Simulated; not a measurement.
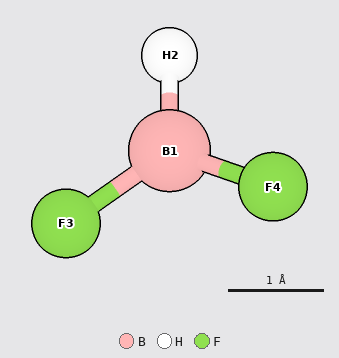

**Figure 1.** The input geometry (ball-and-stick view, seen at a tilt; atoms are numbered from 1 in the order of the input).

BHF2: molecular dynamics (part 1 of 3)

BHF2, computed with RKS revPBE-D4/def2-mTZVP.

It belongs to a series of runs on one base structure; here: dynamics from the start. Figures and captions count atoms from 1; the log counts them from 0 in places.

**Input**
```yaml
crystal:
  periodic: [false, false, false]
  atoms:
    - { symbol: B, position_ang: [0.0, 0.0, 0.009802] }
    - { symbol: H, position_ang: [0.0, 0.0, 1.206788] }
    - { symbol: F, position_ang: [1.145339, 0.0, -0.673295] }
    - { symbol: F, position_ang: [-1.145339, 0.0, -0.673295] }
basis:
  gaussian: { orbitals: def2-mTZVP }
hamiltonian:
  xc: revpbe
  dispersion: d4
md:
  timestep: 0.25
  n_steps: 100
  ensemble: nvt_langevin
  temperature: 700.0
  initial_velocities: maxwell_boltzmann
  seed: 290469
  friction: 0.02
```

Launch command:
```bash
dft run input.yaml --threads 1 --pin off --max-ram 2048MiB --backend cpu --events-out ev --progress --plain --runs-dir out
```

**The program's output**
```
Engine: dft, x86_64-unknown-linux-gnu
Functional definition: revPBE
  parameter kappa = 1.245
  parameter beta = 0.06672455060314922
  exchange = pbe_x(kappa = kappa, mu = beta*pi^2/3)
  correlation = pbe_c(beta = beta)
504 factors; their error is unknown
mean field evaluation 1: about -6127.7198 eV, gradient 3.8e1 eV
mean field evaluation 2: about -6123.5692 eV, gradient 6.8e1 eV
mean field evaluation 4: about -6129.7310 eV, gradient 8.2e-1 eV
mean field evaluation 8: about -6129.7193 eV, gradient 1.5e-1 eV
mean field evaluation 16: about -6129.7194 eV, gradient 5.8e-6 eV
mean field -6129.71938983 eV, -225.2630327031 hartree, gradient 4.2e-6 eV, S^2 0.000000; 0 other end points of the search recorded, 0 dependent functions left out
the calculation of the forces begins
reference -6129.71943099 eV, -225.2630342157 hartree; 12, 12 occupied and 48, 48 virtual orbitals, 504 factors
md step     0: t =     0.00 fs  T =   525.0 K  F+E_penalty+E_count = -6129.83516310 eV  E_kin = 0.271446 eV  (25 SCF iters)
these checks for a lower state are left out or cut short: starts, cluster_reference, orbital_swaps, neighbouring_geometries, increment
504 factors; their error is unknown
mean field -6129.71868848 eV, -225.2630069292 hartree, gradient 1.4e-5 eV, S^2 0.000000; 0 other end points of the search recorded, 0 dependent functions left out
the calculation of the forces begins
reference -6129.71872964 eV, -225.2630084418 hartree; 12, 12 occupied and 48, 48 virtual orbitals, 504 factors
md step     1: t =     0.25 fs  T =   550.5 K  F+E_penalty+E_count = -6129.83449123 eV  E_kin = 0.284636 eV  (28 SCF iters)
[... from here on the SCF iterations and repeated set-up lines of each step are left out, up to the last step ...]
md step     2: t =     0.50 fs  T =   560.3 K  F+E_penalty+E_count = -6129.83232420 eV  E_kin = 0.289703 eV  (28 SCF iters)
md step     3: t =     0.75 fs  T =   551.1 K  F+E_penalty+E_count = -6129.82864900 eV  E_kin = 0.284940 eV  (28 SCF iters)
md step     4: t =     1.00 fs  T =   568.7 K  F+E_penalty+E_count = -6129.82329612 eV  E_kin = 0.294061 eV  (28 SCF iters)
md step     5: t =     1.25 fs  T =   483.2 K  F+E_penalty+E_count = -6129.81640033 eV  E_kin = 0.249854 eV  (28 SCF iters)
md step     6: t =     1.50 fs  T =   461.4 K  F+E_penalty+E_count = -6129.80827100 eV  E_kin = 0.238579 eV  (28 SCF iters)
md step     7: t =     1.75 fs  T =   441.7 K  F+E_penalty+E_count = -6129.79873214 eV  E_kin = 0.228366 eV  (28 SCF iters)
md step     8: t =     2.00 fs  T =   375.1 K  F+E_penalty+E_count = -6129.78858685 eV  E_kin = 0.193967 eV  (28 SCF iters)
md step     9: t =     2.25 fs  T =   346.6 K  F+E_penalty+E_count = -6129.77838921 eV  E_kin = 0.179207 eV  (28 SCF iters)
md step    10: t =     2.50 fs  T =   293.9 K  F+E_penalty+E_count = -6129.76813165 eV  E_kin = 0.151958 eV  (28 SCF iters)
md step    11: t =     2.75 fs  T =   245.7 K  F+E_penalty+E_count = -6129.75854506 eV  E_kin = 0.127046 eV  (28 SCF iters)
md step    12: t =     3.00 fs  T =   217.5 K  F+E_penalty+E_count = -6129.75010387 eV  E_kin = 0.112436 eV  (29 SCF iters)
md step    13: t =     3.25 fs  T =   226.8 K  F+E_penalty+E_count = -6129.74226933 eV  E_kin = 0.117265 eV  (28 SCF iters)
md step    14: t =     3.50 fs  T =   193.8 K  F+E_penalty+E_count = -6129.73506233 eV  E_kin = 0.100180 eV  (29 SCF iters)
md step    15: t =     3.75 fs  T =   202.7 K  F+E_penalty+E_count = -6129.72920105 eV  E_kin = 0.104783 eV  (28 SCF iters)
md step    16: t =     4.00 fs  T =   190.0 K  F+E_penalty+E_count = -6129.72451008 eV  E_kin = 0.098230 eV  (28 SCF iters)
md step    17: t =     4.25 fs  T =   197.5 K  F+E_penalty+E_count = -6129.72018584 eV  E_kin = 0.102098 eV  (23 SCF iters)
md step    18: t =     4.50 fs  T =   176.0 K  F+E_penalty+E_count = -6129.71608991 eV  E_kin = 0.091001 eV  (28 SCF iters)
md step    19: t =     4.75 fs  T =   177.8 K  F+E_penalty+E_count = -6129.71193027 eV  E_kin = 0.091918 eV  (29 SCF iters)
md step    20: t =     5.00 fs  T =   177.6 K  F+E_penalty+E_count = -6129.70865126 eV  E_kin = 0.091836 eV  (28 SCF iters)
md step    21: t =     5.25 fs  T =   172.2 K  F+E_penalty+E_count = -6129.70627434 eV  E_kin = 0.089055 eV  (21 SCF iters)
md step    22: t =     5.50 fs  T =   186.7 K  F+E_penalty+E_count = -6129.70444237 eV  E_kin = 0.096514 eV  (21 SCF iters)
md step    23: t =     5.75 fs  T =   223.4 K  F+E_penalty+E_count = -6129.70336990 eV  E_kin = 0.115527 eV  (28 SCF iters)
md step    24: t =     6.00 fs  T =   245.8 K  F+E_penalty+E_count = -6129.70252039 eV  E_kin = 0.127106 eV  (28 SCF iters)
md step    25: t =     6.25 fs  T =   238.8 K  F+E_penalty+E_count = -6129.70271001 eV  E_kin = 0.123469 eV  (28 SCF iters)
md step    26: t =     6.50 fs  T =   221.4 K  F+E_penalty+E_count = -6129.70398731 eV  E_kin = 0.114486 eV  (28 SCF iters)
md step    27: t =     6.75 fs  T =   242.5 K  F+E_penalty+E_count = -6129.70670704 eV  E_kin = 0.125375 eV  (28 SCF iters)
md step    28: t =     7.00 fs  T =   223.5 K  F+E_penalty+E_count = -6129.71024598 eV  E_kin = 0.115555 eV  (28 SCF iters)
md step    29: t =     7.25 fs  T =   246.4 K  F+E_penalty+E_count = -6129.71409008 eV  E_kin = 0.127398 eV  (28 SCF iters)
md step    30: t =     7.50 fs  T =   227.1 K  F+E_penalty+E_count = -6129.71861870 eV  E_kin = 0.117446 eV  (28 SCF iters)
md step    31: t =     7.75 fs  T =   217.8 K  F+E_penalty+E_count = -6129.72361709 eV  E_kin = 0.112588 eV  (28 SCF iters)
md step    32: t =     8.00 fs  T =   216.4 K  F+E_penalty+E_count = -6129.72864831 eV  E_kin = 0.111872 eV  (28 SCF iters)
md step    33: t =     8.25 fs  T =   240.9 K  F+E_penalty+E_count = -6129.73402696 eV  E_kin = 0.124546 eV  (28 SCF iters)
md step    34: t =     8.50 fs  T =   261.0 K  F+E_penalty+E_count = -6129.73983366 eV  E_kin = 0.134931 eV  (24 SCF iters)
md step    35: t =     8.75 fs  T =   306.9 K  F+E_penalty+E_count = -6129.74556177 eV  E_kin = 0.158674 eV  (28 SCF iters)
md step    36: t =     9.00 fs  T =   367.1 K  F+E_penalty+E_count = -6129.75119309 eV  E_kin = 0.189822 eV  (28 SCF iters)
md step    37: t =     9.25 fs  T =   358.4 K  F+E_penalty+E_count = -6129.75631738 eV  E_kin = 0.185314 eV  (28 SCF iters)
md step    38: t =     9.50 fs  T =   344.0 K  F+E_penalty+E_count = -6129.76000060 eV  E_kin = 0.177867 eV  (28 SCF iters)
md step    39: t =     9.75 fs  T =   318.4 K  F+E_penalty+E_count = -6129.76212862 eV  E_kin = 0.164616 eV  (28 SCF iters)
md step    40: t =    10.00 fs  T =   348.0 K  F+E_penalty+E_count = -6129.76325957 eV  E_kin = 0.179942 eV  (28 SCF iters)
md step    41: t =    10.25 fs  T =   397.3 K  F+E_penalty+E_count = -6129.76335531 eV  E_kin = 0.205445 eV  (28 SCF iters)
md step    42: t =    10.50 fs  T =   427.7 K  F+E_penalty+E_count = -6129.76220987 eV  E_kin = 0.221132 eV  (28 SCF iters)
md step    43: t =    10.75 fs  T =   426.6 K  F+E_penalty+E_count = -6129.76006333 eV  E_kin = 0.220554 eV  (28 SCF iters)
md step    44: t =    11.00 fs  T =   433.7 K  F+E_penalty+E_count = -6129.75676656 eV  E_kin = 0.224233 eV  (28 SCF iters)
md step    45: t =    11.25 fs  T =   417.4 K  F+E_penalty+E_count = -6129.75222376 eV  E_kin = 0.215793 eV  (28 SCF iters)
md step    46: t =    11.50 fs  T =   350.1 K  F+E_penalty+E_count = -6129.74631799 eV  E_kin = 0.181027 eV  (28 SCF iters)
md step    47: t =    11.75 fs  T =   308.1 K  F+E_penalty+E_count = -6129.73916143 eV  E_kin = 0.159308 eV  (28 SCF iters)
md step    48: t =    12.00 fs  T =   273.7 K  F+E_penalty+E_count = -6129.73172703 eV  E_kin = 0.141506 eV  (28 SCF iters)
md step    49: t =    12.25 fs  T =   214.6 K  F+E_penalty+E_count = -6129.72525133 eV  E_kin = 0.110966 eV  (28 SCF iters)
md step    50: t =    12.50 fs  T =   152.8 K  F+E_penalty+E_count = -6129.71995012 eV  E_kin = 0.078987 eV  (29 SCF iters)
md step    51: t =    12.75 fs  T =   152.3 K  F+E_penalty+E_count = -6129.71545739 eV  E_kin = 0.078752 eV  (28 SCF iters)
md step    52: t =    13.00 fs  T =   148.7 K  F+E_penalty+E_count = -6129.71085717 eV  E_kin = 0.076905 eV  (23 SCF iters)
md step    53: t =    13.25 fs  T =   134.6 K  F+E_penalty+E_count = -6129.70633973 eV  E_kin = 0.069610 eV  (28 SCF iters)
md step    54: t =    13.50 fs  T =   140.8 K  F+E_penalty+E_count = -6129.70166776 eV  E_kin = 0.072802 eV  (28 SCF iters)
md step    55: t =    13.75 fs  T =   124.7 K  F+E_penalty+E_count = -6129.69694237 eV  E_kin = 0.064465 eV  (28 SCF iters)
md step    56: t =    14.00 fs  T =   129.4 K  F+E_penalty+E_count = -6129.69416460 eV  E_kin = 0.066894 eV  (29 SCF iters)
md step    57: t =    14.25 fs  T =   149.2 K  F+E_penalty+E_count = -6129.69341181 eV  E_kin = 0.077160 eV  (20 SCF iters)
md step    58: t =    14.50 fs  T =   146.9 K  F+E_penalty+E_count = -6129.69382758 eV  E_kin = 0.075939 eV  (20 SCF iters)
md step    59: t =    14.75 fs  T =   166.6 K  F+E_penalty+E_count = -6129.69441827 eV  E_kin = 0.086157 eV  (20 SCF iters)
md step    60: t =    15.00 fs  T =   173.8 K  F+E_penalty+E_count = -6129.69490287 eV  E_kin = 0.089873 eV  (20 SCF iters)
md step    61: t =    15.25 fs  T =   176.5 K  F+E_penalty+E_count = -6129.69651332 eV  E_kin = 0.091232 eV  (22 SCF iters)
md step    62: t =    15.50 fs  T =   213.1 K  F+E_penalty+E_count = -6129.69938186 eV  E_kin = 0.110199 eV  (28 SCF iters)
md step    63: t =    15.75 fs  T =   244.6 K  F+E_penalty+E_count = -6129.70346404 eV  E_kin = 0.126490 eV  (28 SCF iters)
md step    64: t =    16.00 fs  T =   240.9 K  F+E_penalty+E_count = -6129.70850899 eV  E_kin = 0.124561 eV  (28 SCF iters)
md step    65: t =    16.25 fs  T =   279.7 K  F+E_penalty+E_count = -6129.71328629 eV  E_kin = 0.144608 eV  (28 SCF iters)
md step    66: t =    16.50 fs  T =   253.3 K  F+E_penalty+E_count = -6129.71730966 eV  E_kin = 0.130975 eV  (29 SCF iters)
md step    67: t =    16.75 fs  T =   246.9 K  F+E_penalty+E_count = -6129.72062271 eV  E_kin = 0.127641 eV  (29 SCF iters)
md step    68: t =    17.00 fs  T =   235.2 K  F+E_penalty+E_count = -6129.72320056 eV  E_kin = 0.121624 eV  (29 SCF iters)
md step    69: t =    17.25 fs  T =   227.0 K  F+E_penalty+E_count = -6129.72565278 eV  E_kin = 0.117369 eV  (29 SCF iters)
md step    70: t =    17.50 fs  T =   239.6 K  F+E_penalty+E_count = -6129.72759879 eV  E_kin = 0.123893 eV  (24 SCF iters)
md step    71: t =    17.75 fs  T =   224.8 K  F+E_penalty+E_count = -6129.72866818 eV  E_kin = 0.116243 eV  (29 SCF iters)
md step    72: t =    18.00 fs  T =   279.2 K  F+E_penalty+E_count = -6129.72904099 eV  E_kin = 0.144359 eV  (29 SCF iters)
md step    73: t =    18.25 fs  T =   268.8 K  F+E_penalty+E_count = -6129.72878883 eV  E_kin = 0.139003 eV  (29 SCF iters)
md step    74: t =    18.50 fs  T =   231.4 K  F+E_penalty+E_count = -6129.72855756 eV  E_kin = 0.119620 eV  (29 SCF iters)
md step    75: t =    18.75 fs  T =   235.6 K  F+E_penalty+E_count = -6129.72832757 eV  E_kin = 0.121825 eV  (29 SCF iters)
md step    76: t =    19.00 fs  T =   246.0 K  F+E_penalty+E_count = -6129.72846652 eV  E_kin = 0.127180 eV  (29 SCF iters)
md step    77: t =    19.25 fs  T =   264.8 K  F+E_penalty+E_count = -6129.72883824 eV  E_kin = 0.136907 eV  (29 SCF iters)
md step    78: t =    19.50 fs  T =   301.2 K  F+E_penalty+E_count = -6129.72926891 eV  E_kin = 0.155720 eV  (29 SCF iters)
md step    79: t =    19.75 fs  T =   341.2 K  F+E_penalty+E_count = -6129.72939529 eV  E_kin = 0.176413 eV  (29 SCF iters)
md step    80: t =    20.00 fs  T =   335.4 K  F+E_penalty+E_count = -6129.72867235 eV  E_kin = 0.173409 eV  (29 SCF iters)
md step    81: t =    20.25 fs  T =   321.0 K  F+E_penalty+E_count = -6129.72740280 eV  E_kin = 0.165949 eV  (29 SCF iters)
md step    82: t =    20.50 fs  T =   313.3 K  F+E_penalty+E_count = -6129.72584364 eV  E_kin = 0.162008 eV  (29 SCF iters)
md step    83: t =    20.75 fs  T =   317.4 K  F+E_penalty+E_count = -6129.72460437 eV  E_kin = 0.164100 eV  (29 SCF iters)
md step    84: t =    21.00 fs  T =   381.2 K  F+E_penalty+E_count = -6129.72295423 eV  E_kin = 0.197114 eV  (29 SCF iters)
md step    85: t =    21.25 fs  T =   310.7 K  F+E_penalty+E_count = -6129.72057418 eV  E_kin = 0.160623 eV  (29 SCF iters)
md step    86: t =    21.50 fs  T =   296.4 K  F+E_penalty+E_count = -6129.71919250 eV  E_kin = 0.153269 eV  (29 SCF iters)
md step    87: t =    21.75 fs  T =   329.5 K  F+E_penalty+E_count = -6129.71959694 eV  E_kin = 0.170380 eV  (24 SCF iters)
md step    88: t =    22.00 fs  T =   320.3 K  F+E_penalty+E_count = -6129.72092527 eV  E_kin = 0.165605 eV  (29 SCF iters)
md step    89: t =    22.25 fs  T =   323.7 K  F+E_penalty+E_count = -6129.72282897 eV  E_kin = 0.167369 eV  (29 SCF iters)
md step    90: t =    22.50 fs  T =   332.1 K  F+E_penalty+E_count = -6129.72523448 eV  E_kin = 0.171692 eV  (29 SCF iters)
md step    91: t =    22.75 fs  T =   374.5 K  F+E_penalty+E_count = -6129.72813933 eV  E_kin = 0.193640 eV  (29 SCF iters)
md step    92: t =    23.00 fs  T =   389.6 K  F+E_penalty+E_count = -6129.73127219 eV  E_kin = 0.201446 eV  (29 SCF iters)
md step    93: t =    23.25 fs  T =   411.1 K  F+E_penalty+E_count = -6129.73451001 eV  E_kin = 0.212557 eV  (29 SCF iters)
md step    94: t =    23.50 fs  T =   410.3 K  F+E_penalty+E_count = -6129.73820219 eV  E_kin = 0.212125 eV  (28 SCF iters)
md step    95: t =    23.75 fs  T =   422.5 K  F+E_penalty+E_count = -6129.74175396 eV  E_kin = 0.218438 eV  (28 SCF iters)
md step    96: t =    24.00 fs  T =   461.3 K  F+E_penalty+E_count = -6129.74427109 eV  E_kin = 0.238503 eV  (28 SCF iters)
md step    97: t =    24.25 fs  T =   498.3 K  F+E_penalty+E_count = -6129.74595395 eV  E_kin = 0.257655 eV  (28 SCF iters)
md step    98: t =    24.50 fs  T =   499.9 K  F+E_penalty+E_count = -6129.74697987 eV  E_kin = 0.258454 eV  (28 SCF iters)
md step    99: t =    24.75 fs  T =   503.2 K  F+E_penalty+E_count = -6129.74765978 eV  E_kin = 0.260152 eV  (28 SCF iters)
these checks for a lower state are left out or cut short: starts, cluster_reference, orbital_swaps, neighbouring_geometries, increment
504 factors; their error is unknown
mean field -6129.63291101 eV, -225.2598546654 hartree, gradient 1.4e-5 eV, S^2 0.000000; 0 other end points of the search recorded, 0 dependent functions left out
the calculation of the forces begins
reference -6129.63295218 eV, -225.2598561781 hartree; 12, 12 occupied and 48, 48 virtual orbitals, 504 factors
504 factors; their error is unknown
mean field evaluation 800: about -6123.0043 eV, gradient 7.1e1 eV
mean field -6129.63291101 eV, -225.2598546654 hartree, gradient 1.5e-5 eV, S^2 0.000000; 1 other end points of the search recorded, 0 dependent functions left out
the calculation of the forces begins
reference -6129.63295218 eV, -225.2598561781 hartree; 12, 12 occupied and 48, 48 virtual orbitals, 504 factors
md step   100: t =    25.00 fs  T =   518.1 K  F+E_penalty+E_count = -6129.74786004 eV  E_kin = 0.267862 eV  (24 SCF iters)
```

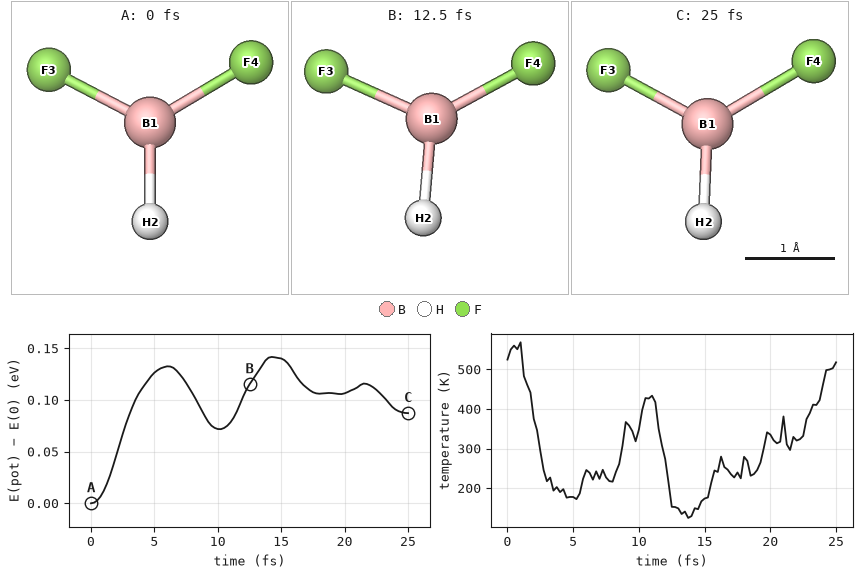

**Figure 2.** Frames of the molecular dynamics (ball-and-stick, seen at a tilt) above the curves, on which the letters mark them. The trajectory kept here has 101 frames over 25 fs. The temperature starts at 525 K, ranges from 125 to 569 K and averages 283 K over the second half. The potential energy ends 0.087 eV above its first value. After an unweighted best fit of the last frame on the first, the root-mean-square displacement is 0.03 Å.

```
Total energy: -6129.74790120 eV, -225.2640804768 hartree
Atom 0 at     0.009734     0.009974    -0.003095 Å, force    -1.822983    -0.217643    -1.235028 eV/Å
Atom 1 at    -0.032118     0.082443     1.180025 Å, force    -0.252988     0.047467     0.196031 eV/Å
Atom 2 at     1.177946    -0.027687    -0.612787 Å, force     0.328636     0.014489    -0.296438 eV/Å
Atom 3 at    -1.139805    -0.066324    -0.798569 Å, force     1.747335     0.155687     1.335434 eV/Å
Dipole moment:     0.056573     0.021088     0.212189 e Å
```

**Trajectory as extended XYZ (Å, eV, eV/Å), 96 of the 101 frames kept, from step=0 to step=100**
```
4
Properties=species:S:1:pos:R:3:forces:R:3 step=0 time_fs=0.0 energy=-6129.83516 temperature=525.0
B     0.0000    0.0000    0.0098    0.0000   0.0000   0.0057
H     0.0000    0.0000    1.2068    0.0000   0.0000  -0.0054
F     1.1453    0.0000   -0.6733   -0.0065   0.0000  -0.0002
F    -1.1453    0.0000   -0.6733    0.0065   0.0000  -0.0002
4
Properties=species:S:1:pos:R:3:forces:R:3 step=1 time_fs=0.2 energy=-6129.83449 temperature=550.5
B     0.0015   -0.0004    0.0064   -0.1535   0.0151   0.1231
H    -0.0030    0.0018    1.2016    0.0102  -0.0055   0.0461
F     1.1445    0.0002   -0.6707    0.1583  -0.0048  -0.1217
F    -1.1451    0.0001   -0.6738   -0.0150  -0.0049  -0.0475
4
Properties=species:S:1:pos:R:3:forces:R:3 step=2 time_fs=0.5 energy=-6129.83232 temperature=560.3
B     0.0032   -0.0009    0.0030   -0.3296   0.0333   0.2425
H    -0.0062    0.0041    1.1963    0.0219  -0.0120   0.0984
F     1.1436    0.0006   -0.6683    0.3361  -0.0105  -0.2494
F    -1.1449    0.0003   -0.6743   -0.0284  -0.0108  -0.0915
4
Properties=species:S:1:pos:R:3:forces:R:3 step=3 time_fs=0.8 energy=-6129.82865 temperature=551.1
B     0.0050   -0.0015   -0.0005   -0.5041   0.0521   0.3487
H    -0.0097    0.0064    1.1905    0.0345  -0.0187   0.1645
F     1.1429    0.0009   -0.6659    0.5129  -0.0163  -0.3754
F    -1.1446    0.0006   -0.6748   -0.0433  -0.0171  -0.1379
4
Properties=species:S:1:pos:R:3:forces:R:3 step=4 time_fs=1.0 energy=-6129.82330 temperature=568.7
B     0.0067   -0.0019   -0.0038   -0.6827   0.0666   0.4389
H    -0.0133    0.0083    1.1839    0.0470  -0.0236   0.2500
F     1.1422    0.0011   -0.6634    0.6951  -0.0208  -0.5032
F    -1.1443    0.0009   -0.6752   -0.0594  -0.0222  -0.1857
4
Properties=species:S:1:pos:R:3:forces:R:3 step=5 time_fs=1.2 energy=-6129.81640 temperature=483.2
B     0.0083   -0.0022   -0.0070   -0.8625   0.0793   0.5150
H    -0.0168    0.0103    1.1772    0.0584  -0.0277   0.3456
F     1.1415    0.0012   -0.6609    0.8768  -0.0248  -0.6294
F    -1.1441    0.0010   -0.6756   -0.0728  -0.0268  -0.2311
```

The revPBE-D4/def2-mTZVP dynamics run behind this (4 atoms in its input) took 78 s (wall time) on one thread of Intel Xeon Platinum 8488C (Sapphire Rapids), with a peak memory of 0.11 GiB. The host was shared, so the time is rough. The program was a development build.
